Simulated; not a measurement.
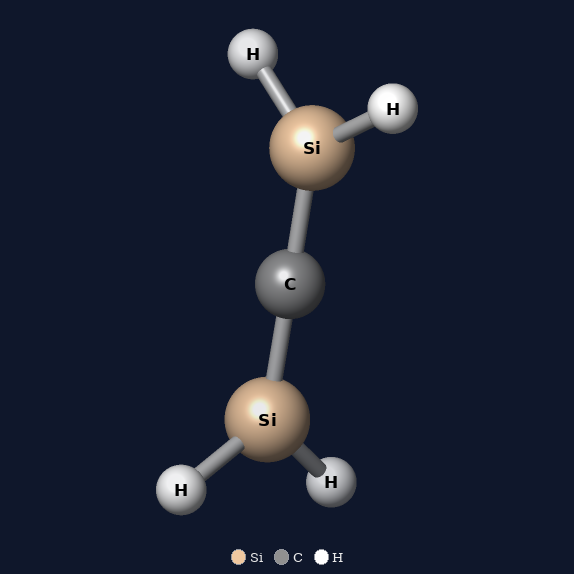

The geometry was computed by an optimisation with PBE0-D4/def2-TZVP. No frequency run is at hand to confirm it as a minimum. Method: RKS PBE0-D4/def2-TZVPP.

Computed properties:

The species is CH₄Si₂.
- HOMO energy (Kohn–Sham orbital): −6.66 eV
- LUMO energy (Kohn–Sham orbital): −1.56 eV
- HOMO–LUMO gap: 5.11 eV
- dispersion correction: −12.9 kJ/mol

The PBE0-D4/def2-TZVPP run behind this (7 atoms in its input) took 2.6 s of wall time on 2 threads of Arm Neoverse V1. The host was shared, and the program was a development build.
